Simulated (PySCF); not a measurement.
**Single-point calculation, with input and output: CF2 (charge +1)**

System: CF2, charge +1, multiplicity 2, SMILES F[C+]F.
Method: UKS wB97M-V/def2-TZVPP (PySCF 2.14.0).

The geometry comes from this level: PBE0-D4/def2-TZVPP.

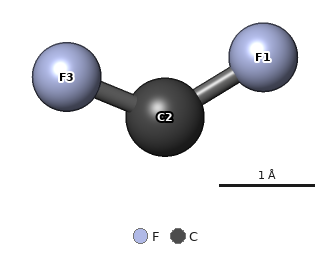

The structure (ball-and-stick view, seen at a tilt; atoms are numbered from 1 in the order of the input). Bond lengths as drawn: C–F 1.21 Å.

**Input file**
```python
import json, numpy as np
from pyscf import gto, scf, dft, mp, cc, lib
mol = gto.M(atom="""
F     -0.073268    -0.747436    -1.074879
C      0.109979    -1.281314    -0.000550
F     -0.072695    -0.749104     1.074712
""", basis='def2-TZVPP', charge=1, spin=1, verbose=3, max_memory=4000)
def mean_field(mol):
    mf = dft.UKS(mol, xc='wb97m_v').density_fit()
    mf.grids.level = 4
    mf.nlcgrids.level = 1
    mf.conv_tol = 1e-9; mf.chkfile = None; mf.max_cycle = 100
    return mf
last = {}
def solved(mol):
    mf = mean_field(mol); mf.kernel(last.get('dm'))
    if not mf.converged: mf = mf.newton().run(mf.mo_coeff, mf.mo_occ).undo_soscf()
    for _ in range(2 if mol.verbose or not last else 0):   # follow an internal instability downhill
        mo, _, stable, _ = mf.stability(return_status=True)
        if stable: break
        mf.kernel(mf.make_rdm1(mo, mf.mo_occ))
        if not mf.converged: mf = mf.newton().run(mf.mo_coeff, mf.mo_occ).undo_soscf()
    assert mf.converged
    last['dm'] = mf.make_rdm1()
    return mf
out = {}
def energy(mol, gradient=False):
    mf = out['mf'] = solved(mol)
    e = mf.e_tot
    out.update(e=e, ref=mf.e_tot)
    if not gradient: return e
    return e, mf.nuc_grad_method().kernel()
print('Total energy: %.8f Eh' % energy(mol))
mf = out.pop('mf')
out['s2'] = mf.spin_square()[0]
out['dipole'] = mf.dip_moment(unit='Debye').tolist()
out['x'] = mol.atom_coords(unit='angstrom').tolist()
json.dump(out, open('result.json', 'w'))
```

Command:
```bash
OMP_NUM_THREADS=2 python input.py
```

**The program's output**
```
WARN: HOMO -0.20990693780367 >= LUMO -0.209906937803659
converged SCF energy = -237.337818367264  <S^2> = 0.75234038  2S+1 = 2.002339
WARN: NLC contribution in gen_response is NOT included
<class 'pyscf.df.df_jk.DFUKS'> wavefunction is stable in the internal stability analysis
Total energy: -237.33781837 Eh
WARN: System has nonzero charge 1; the dipole moment is origin-dependent.
Location of origin: [0. 0. 0.]
Dipole moment(X, Y, Z, Debye):  0.19760, -5.19109, -0.00192
```

**Summary**

| quantity | value |
| --- | --- |
| outcome | converged |
| total energy | −6458.2910 eV |
| ⟨S²⟩ | 0.752 |
| SCF solution under orbital rotations | stable |
| hardware | 2 threads of Intel Xeon @ 3.00GHz (Skylake/Cascade Lake), 12 GiB of memory available, shared host |
| wall time | 68 s (CPU time 2.4 min) |
| peak memory | 1.5 GiB |
